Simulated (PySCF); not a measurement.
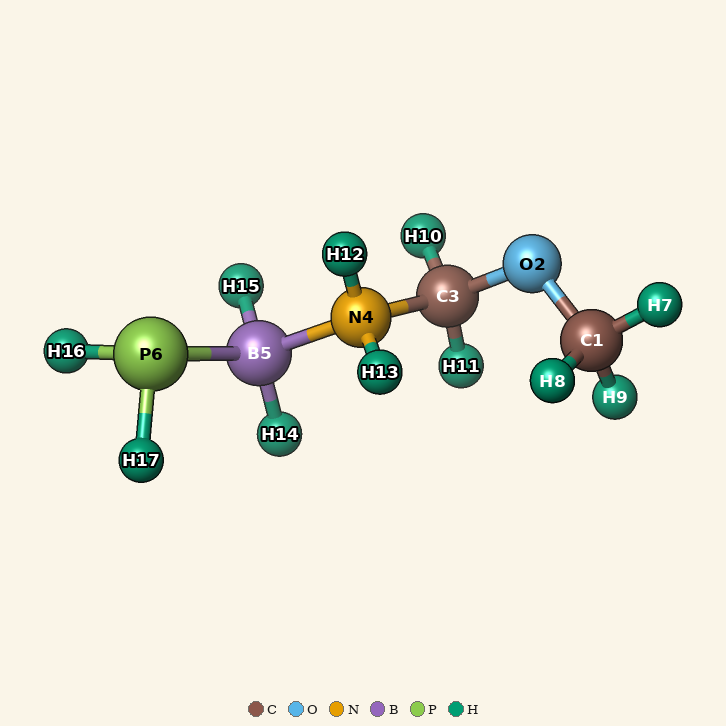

The computed structure is the end point of a PBE0-D3(BJ)/def2-SVP optimisation. No frequency run is at hand to confirm it as a minimum. Method: B3LYP/pcJ-1 indirect spin-spin coupling, non-relativistic, gas phase (PySCF 2.14.0). Isotopes: 11B, 13C, 1H, 15N, 17O, 31P.

Give the spin–spin coupling constants of these pairs, with the number of bonds between them: N4/H13, B5/H15, B5/H14, O2/N4, N4/H10, B5/H17, P6/H14, B5/H10.

```csv
pair,bonds apart,J (Hz)
"N4, H13",1,−71.3
"B5, H15",1,113.9
"B5, H14",1,121.5
"O2, N4",2,0.7
"N4, H10",2,−2.2
"B5, H17",2,−4.0
"P6, H14",2,−5.4
"B5, H10",3,0.8
```

Time and hardware: the B3LYP/pcJ-1 indirect spin-spin coupling run behind this (17 atoms in its input) took 71 s on one thread (processor not recorded).
